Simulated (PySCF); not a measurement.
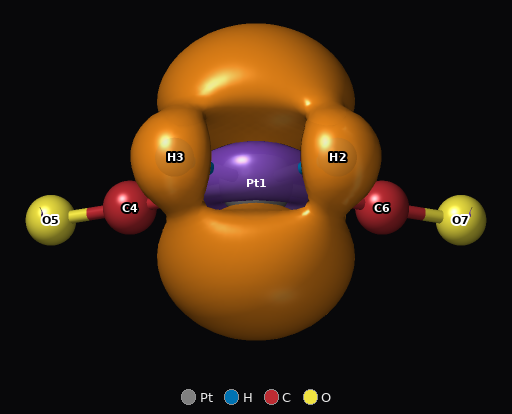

C2H2O2Pt. The HOMO at ±0.1 Å⁻³ᐟ² (orange and purple are the two phases), seen from one side.

Core potentials replace the inner electrons of Pt.

All numbers below come from RKS BP86, Pt def2-SVP with ECP60, H def2-SVP, C def2-SVP, O def2-SVP; non-relativistic Hamiltonian with scalar-relativistic core potentials where named; density fitting in PySCF 2.14.0.

The calculation's input:

```
mol = gto.M(atom='''
Pt     0.16232     0.16232    -0.00000
H      1.76994     0.34752    -0.00000
H      0.34752     1.76994    -0.00000
C     -1.78840     0.41443    -0.00000
O     -2.91146     0.66930    -0.00000
C      0.41443    -1.78840     0.00000
O      0.66930    -2.91146     0.00000''',
    basis={'Pt': 'def2-SVP', 'H': 'def2-SVP', 'C': 'def2-SVP', 'O': 'def2-SVP'},
    ecp={'Pt': 'def2-SVP'},
    charge=0, spin=0)
mf = dft.RKS(mol, xc='B88,P86')
mf.grids.atom_grid = (75, 302)  # f atoms: at least (60, 302), unpruned
mf = mf.density_fit()  # Pt def2-universal-JKFIT, H def2-universal-JKFIT, C def2-universal-JKFIT, O def2-universal-JKFIT
mf.conv_tol = 1e-09; mf.max_cycle = 55
mf.kernel(dm0)
```

Launched as:

```sh
OMP_NUM_THREADS=2 python run.py
```

Describe this orbital and give its energy.

Its weight (Hirshfeld) is mainly on Pt1 (about 85 %). Its energy is −6.88 eV.

Cost: the PySCF run behind this (7 atoms in its input) took 9.4 s on 2 threads of Arm Neoverse V1. The host was shared, so the time is rough.
